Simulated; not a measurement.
## Run report: Si$_{2}$NH$_{9}$, molecular dynamics (part 1 of 4)

System: Si$_{2}$NH$_{9}$.
Method: RKS PBE-D4/def2-SVP.

It belongs to a series of runs on one base structure; here: dynamics from the highest image of the converged band. Figures and captions count atoms from 1; the log counts them from 0 in places.

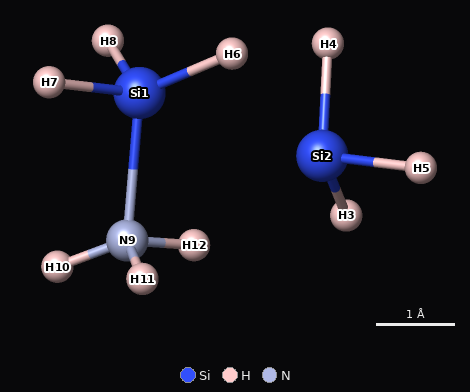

*The starting structure (ball-and-stick view, seen at a tilt; atoms are numbered from 1 in the order of the input).*

Bond lengths as drawn: H–N 1.03 to 1.12 Å, H–Si 1.49 to 1.52 Å and N–Si 1.92 Å.

Input
```yaml
crystal:
  periodic: [false, false, false]
  atoms:
    - { symbol: Si, position_ang: [-0.364158, 0.036108, -0.120398] }
    - { symbol: Si, position_ang: [0.002299, -0.249859, 2.882037] }
    - { symbol: H, position_ang: [-0.528444, -1.063477, 4.057357] }
    - { symbol: H, position_ang: [1.336078, -0.923721, 2.58285] }
    - { symbol: H, position_ang: [0.427871, 1.062806, 3.528354] }
    - { symbol: H, position_ang: [0.620261, 1.099956, 0.240694] }
    - { symbol: H, position_ang: [-0.78238, 0.32807, -1.553584] }
    - { symbol: H, position_ang: [0.071018, -1.389686, -0.086521] }
    - { symbol: "N", position_ang: [-2.134894, 0.253245, 0.584143] }
    - { symbol: H, position_ang: [-2.840978, -0.404529, 0.205607] }
    - { symbol: H, position_ang: [-2.502522, 1.217089, 0.500073] }
    - { symbol: H, position_ang: [-1.789553, 0.033998, 1.62349] }
basis:
  gaussian: { orbitals: def2-SVP }
hamiltonian:
  xc: pbe
  dispersion: d4
md:
  timestep: 0.5
  n_steps: 200
  ensemble: nve
  temperature: 100.0
  initial_velocities: maxwell_boltzmann
  seed: 3504
```

Run as:
```bash
dft run input.yaml --threads 2 --pin off --max-ram 3072MiB --backend cpu --events-out ev --progress --plain --runs-dir out
```

What the program printed
```
Engine: dft, aarch64-unknown-linux-gnu
Functional definition: PBE
  parameter kappa = 0.804
  parameter beta = 0.06672455060314922
  exchange = pbe_x(kappa = kappa, mu = beta*pi^2/3)
  correlation = pbe_c(beta = beta)
1086 factors; their error is unknown
mean field evaluation 1: about -17367.8426 eV, gradient 4.8e1 eV
mean field evaluation 2: about -17360.0258 eV, gradient 7.6e1 eV
mean field evaluation 4: about -17373.1591 eV, gradient 3.1e0 eV
mean field evaluation 8: about -17373.2041 eV, gradient 6.8e-2 eV
mean field evaluation 16: about -17373.1230 eV, gradient 3.2e-5 eV
mean field -17373.12302486 eV, -638.4504952377 hartree, gradient 3.2e-5 eV, S^2 0.000000; 0 other end points of the search recorded, 0 dependent functions left out
the calculation of the forces begins
reference -17373.12306509 eV, -638.4504967163 hartree; 22, 22 occupied and 73, 73 virtual orbitals, 1086 factors
md step     0: t =     0.00 fs  T =   100.0 K  F+E_penalty+E_count = -17373.36154577 eV  E_kin = 0.129260 eV  conserved = -17373.23228577 eV  (25 SCF iters)
these checks for a lower state are left out or cut short: starts, cluster_reference, orbital_swaps, neighbouring_geometries, increment
1086 factors; their error is unknown
mean field -17373.12195553 eV, -638.4504559406 hartree, gradient 1.2e-5 eV, S^2 0.000000; 0 other end points of the search recorded, 0 dependent functions left out
the calculation of the forces begins
reference -17373.12199581 eV, -638.4504574208 hartree; 22, 22 occupied and 73, 73 virtual orbitals, 1086 factors
md step     1: t =     0.50 fs  T =    99.1 K  F+E_penalty+E_count = -17373.36043670 eV  E_kin = 0.128157 eV  conserved = -17373.23227975 eV  (30 SCF iters)
[... from here on the SCF iterations and repeated set-up lines of each step are left out, up to the last step ...]
md step     2: t =     1.00 fs  T =    96.7 K  F+E_penalty+E_count = -17373.35728086 eV  E_kin = 0.125025 eV  conserved = -17373.23225632 eV  (30 SCF iters)
md step     3: t =     1.50 fs  T =    93.0 K  F+E_penalty+E_count = -17373.35246277 eV  E_kin = 0.120242 eV  conserved = -17373.23222078 eV  (29 SCF iters)
md step     4: t =     2.00 fs  T =    88.5 K  F+E_penalty+E_count = -17373.34655591 eV  E_kin = 0.114375 eV  conserved = -17373.23218063 eV  (30 SCF iters)
md step     5: t =     2.50 fs  T =    83.6 K  F+E_penalty+E_count = -17373.34020181 eV  E_kin = 0.108058 eV  conserved = -17373.23214410 eV  (30 SCF iters)
md step     6: t =     3.00 fs  T =    78.8 K  F+E_penalty+E_count = -17373.33398493 eV  E_kin = 0.101868 eV  conserved = -17373.23211684 eV  (30 SCF iters)
md step     7: t =     3.50 fs  T =    74.5 K  F+E_penalty+E_count = -17373.32833822 eV  E_kin = 0.096236 eV  conserved = -17373.23210230 eV  (30 SCF iters)
md step     8: t =     4.00 fs  T =    70.7 K  F+E_penalty+E_count = -17373.32349365 eV  E_kin = 0.091394 eV  conserved = -17373.23209986 eV  (29 SCF iters)
md step     9: t =     4.50 fs  T =    67.6 K  F+E_penalty+E_count = -17373.31948941 eV  E_kin = 0.087383 eV  conserved = -17373.23210624 eV  (29 SCF iters)
md step    10: t =     5.00 fs  T =    65.1 K  F+E_penalty+E_count = -17373.31622240 eV  E_kin = 0.084106 eV  conserved = -17373.23211648 eV  (31 SCF iters)
md step    11: t =     5.50 fs  T =    63.0 K  F+E_penalty+E_count = -17373.31352676 eV  E_kin = 0.081401 eV  conserved = -17373.23212581 eV  (31 SCF iters)
md step    12: t =     6.00 fs  T =    61.2 K  F+E_penalty+E_count = -17373.31124970 eV  E_kin = 0.079118 eV  conserved = -17373.23213183 eV  (31 SCF iters)
md step    13: t =     6.50 fs  T =    59.7 K  F+E_penalty+E_count = -17373.30929433 eV  E_kin = 0.077160 eV  conserved = -17373.23213397 eV  (31 SCF iters)
md step    14: t =     7.00 fs  T =    58.4 K  F+E_penalty+E_count = -17373.30761968 eV  E_kin = 0.075484 eV  conserved = -17373.23213572 eV  (30 SCF iters)
md step    15: t =     7.50 fs  T =    57.3 K  F+E_penalty+E_count = -17373.30619394 eV  E_kin = 0.074054 eV  conserved = -17373.23214040 eV  (31 SCF iters)
md step    16: t =     8.00 fs  T =    56.3 K  F+E_penalty+E_count = -17373.30493780 eV  E_kin = 0.072787 eV  conserved = -17373.23215097 eV  (26 SCF iters)
md step    17: t =     8.50 fs  T =    55.3 K  F+E_penalty+E_count = -17373.30368690 eV  E_kin = 0.071521 eV  conserved = -17373.23216603 eV  (30 SCF iters)
md step    18: t =     9.00 fs  T =    54.2 K  F+E_penalty+E_count = -17373.30220956 eV  E_kin = 0.070028 eV  conserved = -17373.23218112 eV  (30 SCF iters)
md step    19: t =     9.50 fs  T =    52.7 K  F+E_penalty+E_count = -17373.30027625 eV  E_kin = 0.068086 eV  conserved = -17373.23218998 eV  (30 SCF iters)
md step    20: t =    10.00 fs  T =    50.7 K  F+E_penalty+E_count = -17373.29775549 eV  E_kin = 0.065568 eV  conserved = -17373.23218752 eV  (30 SCF iters)
md step    21: t =    10.50 fs  T =    48.4 K  F+E_penalty+E_count = -17373.29469078 eV  E_kin = 0.062519 eV  conserved = -17373.23217143 eV  (30 SCF iters)
md step    22: t =    11.00 fs  T =    45.8 K  F+E_penalty+E_count = -17373.29132648 eV  E_kin = 0.059180 eV  conserved = -17373.23214643 eV  (30 SCF iters)
md step    23: t =    11.50 fs  T =    43.3 K  F+E_penalty+E_count = -17373.28805578 eV  E_kin = 0.055938 eV  conserved = -17373.23211823 eV  (30 SCF iters)
md step    24: t =    12.00 fs  T =    41.2 K  F+E_penalty+E_count = -17373.28532161 eV  E_kin = 0.053227 eV  conserved = -17373.23209476 eV  (30 SCF iters)
md step    25: t =    12.50 fs  T =    39.8 K  F+E_penalty+E_count = -17373.28349144 eV  E_kin = 0.051409 eV  conserved = -17373.23208284 eV  (30 SCF iters)
md step    26: t =    13.00 fs  T =    39.2 K  F+E_penalty+E_count = -17373.28275033 eV  E_kin = 0.050664 eV  conserved = -17373.23208608 eV  (29 SCF iters)
md step    27: t =    13.50 fs  T =    39.4 K  F+E_penalty+E_count = -17373.28304400 eV  E_kin = 0.050940 eV  conserved = -17373.23210381 eV  (30 SCF iters)
md step    28: t =    14.00 fs  T =    40.2 K  F+E_penalty+E_count = -17373.28408911 eV  E_kin = 0.051958 eV  conserved = -17373.23213119 eV  (29 SCF iters)
md step    29: t =    14.50 fs  T =    41.2 K  F+E_penalty+E_count = -17373.28544951 eV  E_kin = 0.053289 eV  conserved = -17373.23216096 eV  (29 SCF iters)
md step    30: t =    15.00 fs  T =    42.1 K  F+E_penalty+E_count = -17373.28665571 eV  E_kin = 0.054472 eV  conserved = -17373.23218380 eV  (29 SCF iters)
md step    31: t =    15.50 fs  T =    42.7 K  F+E_penalty+E_count = -17373.28734072 eV  E_kin = 0.055147 eV  conserved = -17373.23219400 eV  (29 SCF iters)
md step    32: t =    16.00 fs  T =    42.7 K  F+E_penalty+E_count = -17373.28734048 eV  E_kin = 0.055153 eV  conserved = -17373.23218797 eV  (29 SCF iters)
md step    33: t =    16.50 fs  T =    42.2 K  F+E_penalty+E_count = -17373.28673901 eV  E_kin = 0.054571 eV  conserved = -17373.23216841 eV  (28 SCF iters)
md step    34: t =    17.00 fs  T =    41.5 K  F+E_penalty+E_count = -17373.28583137 eV  E_kin = 0.053690 eV  conserved = -17373.23214167 eV  (27 SCF iters)
md step    35: t =    17.50 fs  T =    40.9 K  F+E_penalty+E_count = -17373.28502514 eV  E_kin = 0.052909 eV  conserved = -17373.23211582 eV  (29 SCF iters)
md step    36: t =    18.00 fs  T =    40.7 K  F+E_penalty+E_count = -17373.28471618 eV  E_kin = 0.052619 eV  conserved = -17373.23209700 eV  (30 SCF iters)
md step    37: t =    18.50 fs  T =    41.1 K  F+E_penalty+E_count = -17373.28519036 eV  E_kin = 0.053102 eV  conserved = -17373.23208815 eV  (30 SCF iters)
md step    38: t =    19.00 fs  T =    42.2 K  F+E_penalty+E_count = -17373.28658417 eV  E_kin = 0.054497 eV  conserved = -17373.23208689 eV  (30 SCF iters)
md step    39: t =    19.50 fs  T =    44.0 K  F+E_penalty+E_count = -17373.28891614 eV  E_kin = 0.056828 eV  conserved = -17373.23208846 eV  (30 SCF iters)
md step    40: t =    20.00 fs  T =    46.5 K  F+E_penalty+E_count = -17373.29215983 eV  E_kin = 0.060072 eV  conserved = -17373.23208787 eV  (28 SCF iters)
md step    41: t =    20.50 fs  T =    49.7 K  F+E_penalty+E_count = -17373.29632010 eV  E_kin = 0.064238 eV  conserved = -17373.23208230 eV  (28 SCF iters)
md step    42: t =    21.00 fs  T =    53.7 K  F+E_penalty+E_count = -17373.30147718 eV  E_kin = 0.069405 eV  conserved = -17373.23207188 eV  (28 SCF iters)
md step    43: t =    21.50 fs  T =    58.6 K  F+E_penalty+E_count = -17373.30778508 eV  E_kin = 0.075726 eV  conserved = -17373.23205908 eV  (28 SCF iters)
md step    44: t =    22.00 fs  T =    64.5 K  F+E_penalty+E_count = -17373.31543408 eV  E_kin = 0.083387 eV  conserved = -17373.23204702 eV  (28 SCF iters)
md step    45: t =    22.50 fs  T =    71.6 K  F+E_penalty+E_count = -17373.32460246 eV  E_kin = 0.092565 eV  conserved = -17373.23203772 eV  (28 SCF iters)
md step    46: t =    23.00 fs  T =    80.0 K  F+E_penalty+E_count = -17373.33542630 eV  E_kin = 0.103395 eV  conserved = -17373.23203090 eV  (28 SCF iters)
md step    47: t =    23.50 fs  T =    89.7 K  F+E_penalty+E_count = -17373.34800792 eV  E_kin = 0.115985 eV  conserved = -17373.23202262 eV  (28 SCF iters)
md step    48: t =    24.00 fs  T =   100.9 K  F+E_penalty+E_count = -17373.36247458 eV  E_kin = 0.130467 eV  conserved = -17373.23200742 eV  (28 SCF iters)
md step    49: t =    24.50 fs  T =   113.8 K  F+E_penalty+E_count = -17373.37907258 eV  E_kin = 0.147094 eV  conserved = -17373.23197877 eV  (28 SCF iters)
md step    50: t =    25.00 fs  T =   128.7 K  F+E_penalty+E_count = -17373.39827401 eV  E_kin = 0.166342 eV  conserved = -17373.23193199 eV  (28 SCF iters)
md step    51: t =    25.50 fs  T =   146.2 K  F+E_penalty+E_count = -17373.42085399 eV  E_kin = 0.188987 eV  conserved = -17373.23186696 eV  (28 SCF iters)
md step    52: t =    26.00 fs  T =   167.2 K  F+E_penalty+E_count = -17373.44790402 eV  E_kin = 0.216117 eV  conserved = -17373.23178655 eV  (28 SCF iters)
md step    53: t =    26.50 fs  T =   192.7 K  F+E_penalty+E_count = -17373.48080039 eV  E_kin = 0.249114 eV  conserved = -17373.23168594 eV  (26 SCF iters)
md step    54: t =    27.00 fs  T =   224.1 K  F+E_penalty+E_count = -17373.52123582 eV  E_kin = 0.289680 eV  conserved = -17373.23155532 eV  (28 SCF iters)
md step    55: t =    27.50 fs  T =   262.9 K  F+E_penalty+E_count = -17373.57124497 eV  E_kin = 0.339806 eV  conserved = -17373.23143866 eV  (28 SCF iters)
md step    56: t =    28.00 fs  T =   310.4 K  F+E_penalty+E_count = -17373.63262003 eV  E_kin = 0.401170 eV  conserved = -17373.23144961 eV  (28 SCF iters)
md step    57: t =    28.50 fs  T =   366.7 K  F+E_penalty+E_count = -17373.70564360 eV  E_kin = 0.474023 eV  conserved = -17373.23162045 eV  (27 SCF iters, 3 dispersion substeps)
md step    58: t =    29.00 fs  T =   430.3 K  F+E_penalty+E_count = -17373.78816690 eV  E_kin = 0.556181 eV  conserved = -17373.23198613 eV  (26 SCF iters, 3 dispersion substeps)
md step    59: t =    29.50 fs  T =   497.2 K  F+E_penalty+E_count = -17373.87525883 eV  E_kin = 0.642656 eV  conserved = -17373.23260329 eV  (26 SCF iters, 3 dispersion substeps)
md step    60: t =    30.00 fs  T =   561.0 K  F+E_penalty+E_count = -17373.95865933 eV  E_kin = 0.725147 eV  conserved = -17373.23351220 eV  (27 SCF iters, 3 dispersion substeps)
md step    61: t =    30.50 fs  T =   612.5 K  F+E_penalty+E_count = -17374.02639844 eV  E_kin = 0.791712 eV  conserved = -17373.23468624 eV  (27 SCF iters, 3 dispersion substeps)
md step    62: t =    31.00 fs  T =   640.2 K  F+E_penalty+E_count = -17374.06346293 eV  E_kin = 0.827519 eV  conserved = -17373.23594433 eV  (27 SCF iters, 3 dispersion substeps)
md step    63: t =    31.50 fs  T =   632.8 K  F+E_penalty+E_count = -17374.05478378 eV  E_kin = 0.817916 eV  conserved = -17373.23686809 eV  (27 SCF iters, 3 dispersion substeps)
md step    64: t =    32.00 fs  T =   583.9 K  F+E_penalty+E_count = -17373.99162283 eV  E_kin = 0.754801 eV  conserved = -17373.23682180 eV  (27 SCF iters, 3 dispersion substeps)
md step    65: t =    32.50 fs  T =   499.3 K  F+E_penalty+E_count = -17373.88070127 eV  E_kin = 0.645456 eV  conserved = -17373.23524483 eV  (27 SCF iters, 3 dispersion substeps)
md step    66: t =    33.00 fs  T =   401.6 K  F+E_penalty+E_count = -17373.75135025 eV  E_kin = 0.519068 eV  conserved = -17373.23228267 eV  (27 SCF iters, 3 dispersion substeps)
md step    67: t =    33.50 fs  T =   327.0 K  F+E_penalty+E_count = -17373.65187233 eV  E_kin = 0.422646 eV  conserved = -17373.22922632 eV  (27 SCF iters, 3 dispersion substeps)
md step    68: t =    34.00 fs  T =   310.8 K  F+E_penalty+E_count = -17373.62967204 eV  E_kin = 0.401714 eV  conserved = -17373.22795786 eV  (26 SCF iters, 3 dispersion substeps)
md step    69: t =    34.50 fs  T =   367.2 K  F+E_penalty+E_count = -17373.70400034 eV  E_kin = 0.474606 eV  conserved = -17373.22939404 eV  (26 SCF iters, 3 dispersion substeps)
md step    70: t =    35.00 fs  T =   480.0 K  F+E_penalty+E_count = -17373.85298722 eV  E_kin = 0.620400 eV  conserved = -17373.23258737 eV  (27 SCF iters, 3 dispersion substeps)
md step    71: t =    35.50 fs  T =   612.3 K  F+E_penalty+E_count = -17374.02711529 eV  E_kin = 0.791460 eV  conserved = -17373.23565518 eV  (27 SCF iters, 3 dispersion substeps)
md step    72: t =    36.00 fs  T =   726.6 K  F+E_penalty+E_count = -17374.17659171 eV  E_kin = 0.939267 eV  conserved = -17373.23732463 eV  (27 SCF iters, 3 dispersion substeps)
md step    73: t =    36.50 fs  T =   799.6 K  F+E_penalty+E_count = -17374.27106390 eV  E_kin = 1.033605 eV  conserved = -17373.23745880 eV  (25 SCF iters, 3 dispersion substeps)
md step    74: t =    37.00 fs  T =   825.1 K  F+E_penalty+E_count = -17374.30317040 eV  E_kin = 1.066564 eV  conserved = -17373.23660676 eV  (27 SCF iters, 3 dispersion substeps)
md step    75: t =    37.50 fs  T =   809.3 K  F+E_penalty+E_count = -17374.28148440 eV  E_kin = 1.046093 eV  conserved = -17373.23539142 eV  (27 SCF iters, 3 dispersion substeps)
md step    76: t =    38.00 fs  T =   763.8 K  F+E_penalty+E_count = -17374.22151731 eV  E_kin = 0.987298 eV  conserved = -17373.23421916 eV  (27 SCF iters, 3 dispersion substeps)
md step    77: t =    38.50 fs  T =   701.0 K  F+E_penalty+E_count = -17374.13942843 eV  E_kin = 0.906164 eV  conserved = -17373.23326411 eV  (27 SCF iters, 3 dispersion substeps)
md step    78: t =    39.00 fs  T =   631.7 K  F+E_penalty+E_count = -17374.04905241 eV  E_kin = 0.816502 eV  conserved = -17373.23255089 eV  (27 SCF iters, 3 dispersion substeps)
md step    79: t =    39.50 fs  T =   564.1 K  F+E_penalty+E_count = -17373.96114782 eV  E_kin = 0.729103 eV  conserved = -17373.23204488 eV  (27 SCF iters, 3 dispersion substeps)
md step    80: t =    40.00 fs  T =   504.3 K  F+E_penalty+E_count = -17373.88355361 eV  E_kin = 0.651856 eV  conserved = -17373.23169772 eV  (27 SCF iters, 3 dispersion substeps)
md step    81: t =    40.50 fs  T =   456.5 K  F+E_penalty+E_count = -17373.82156314 eV  E_kin = 0.590100 eV  conserved = -17373.23146303 eV  (27 SCF iters, 3 dispersion substeps)
md step    82: t =    41.00 fs  T =   423.3 K  F+E_penalty+E_count = -17373.77849873 eV  E_kin = 0.547195 eV  conserved = -17373.23130421 eV  (27 SCF iters, 3 dispersion substeps)
md step    83: t =    41.50 fs  T =   406.3 K  F+E_penalty+E_count = -17373.75644702 eV  E_kin = 0.525243 eV  conserved = -17373.23120396 eV  (27 SCF iters, 3 dispersion substeps)
md step    84: t =    42.00 fs  T =   406.6 K  F+E_penalty+E_count = -17373.75672885 eV  E_kin = 0.525569 eV  conserved = -17373.23116001 eV  (27 SCF iters, 3 dispersion substeps)
md step    85: t =    42.50 fs  T =   424.6 K  F+E_penalty+E_count = -17373.77996560 eV  E_kin = 0.548786 eV  conserved = -17373.23118000 eV  (27 SCF iters, 3 dispersion substeps)
md step    86: t =    43.00 fs  T =   460.1 K  F+E_penalty+E_count = -17373.82598333 eV  E_kin = 0.594709 eV  conserved = -17373.23127436 eV  (27 SCF iters, 3 dispersion substeps)
md step    87: t =    43.50 fs  T =   512.3 K  F+E_penalty+E_count = -17373.89366550 eV  E_kin = 0.662199 eV  conserved = -17373.23146645 eV  (27 SCF iters, 3 dispersion substeps)
md step    88: t =    44.00 fs  T =   579.2 K  F+E_penalty+E_count = -17373.98048635 eV  E_kin = 0.748693 eV  conserved = -17373.23179378 eV  (27 SCF iters, 3 dispersion substeps)
md step    89: t =    44.50 fs  T =   657.1 K  F+E_penalty+E_count = -17374.08168534 eV  E_kin = 0.849389 eV  conserved = -17373.23229678 eV  (27 SCF iters, 3 dispersion substeps)
md step    90: t =    45.00 fs  T =   740.1 K  F+E_penalty+E_count = -17374.18960563 eV  E_kin = 0.956601 eV  conserved = -17373.23300464 eV  (27 SCF iters, 3 dispersion substeps)
md step    91: t =    45.50 fs  T =   819.8 K  F+E_penalty+E_count = -17374.29354368 eV  E_kin = 1.059622 eV  conserved = -17373.23392210 eV  (27 SCF iters, 3 dispersion substeps)
md step    92: t =    46.00 fs  T =   885.9 K  F+E_penalty+E_count = -17374.38005426 eV  E_kin = 1.145056 eV  conserved = -17373.23499822 eV  (26 SCF iters, 3 dispersion substeps)
md step    93: t =    46.50 fs  T =   926.8 K  F+E_penalty+E_count = -17374.43404581 eV  E_kin = 1.197983 eV  conserved = -17373.23606324 eV  (27 SCF iters, 3 dispersion substeps)
md step    94: t =    47.00 fs  T =   932.1 K  F+E_penalty+E_count = -17374.44160363 eV  E_kin = 1.204836 eV  conserved = -17373.23676813 eV  (27 SCF iters, 3 dispersion substeps)
md step    95: t =    47.50 fs  T =   896.4 K  F+E_penalty+E_count = -17374.39532343 eV  E_kin = 1.158709 eV  conserved = -17373.23661410 eV  (26 SCF iters, 3 dispersion substeps)
md step    96: t =    48.00 fs  T =   824.9 K  F+E_penalty+E_count = -17374.30149256 eV  E_kin = 1.066312 eV  conserved = -17373.23518065 eV  (27 SCF iters, 3 dispersion substeps)
md step    97: t =    48.50 fs  T =   737.2 K  F+E_penalty+E_count = -17374.18547041 eV  E_kin = 0.952875 eV  conserved = -17373.23259499 eV  (26 SCF iters, 3 dispersion substeps)
md step    98: t =    49.00 fs  T =   664.4 K  F+E_penalty+E_count = -17374.08869815 eV  E_kin = 0.858836 eV  conserved = -17373.22986201 eV  (27 SCF iters, 3 dispersion substeps)
md step    99: t =    49.50 fs  T =   638.1 K  F+E_penalty+E_count = -17374.05323936 eV  E_kin = 0.824759 eV  conserved = -17373.22848060 eV  (27 SCF iters, 3 dispersion substeps)
md step   100: t =    50.00 fs  T =   673.6 K  F+E_penalty+E_count = -17374.09999182 eV  E_kin = 0.870679 eV  conserved = -17373.22931304 eV  (27 SCF iters, 3 dispersion substeps)
md step   101: t =    50.50 fs  T =   761.8 K  F+E_penalty+E_count = -17374.21643565 eV  E_kin = 0.984638 eV  conserved = -17373.23179746 eV  (27 SCF iters, 3 dispersion substeps)
md step   102: t =    51.00 fs  T =   874.2 K  F+E_penalty+E_count = -17374.36453697 eV  E_kin = 1.130054 eV  conserved = -17373.23448257 eV  (27 SCF iters, 3 dispersion substeps)
md step   103: t =    51.50 fs  T =   979.0 K  F+E_penalty+E_count = -17374.50165341 eV  E_kin = 1.265452 eV  conserved = -17373.23620123 eV  (27 SCF iters, 3 dispersion substeps)
md step   104: t =    52.00 fs  T =  1053.3 K  F+E_penalty+E_count = -17374.59817663 eV  E_kin = 1.361528 eV  conserved = -17373.23664886 eV  (26 SCF iters, 3 dispersion substeps)
```

Run time: the PBE-D4/def2-SVP dynamics run behind this (12 atoms in its input) needed 4.3 min of wall time on 2 threads of Arm Neoverse V2, with a peak memory of 0.12 GiB. The host was shared with other jobs. The program was a development build.
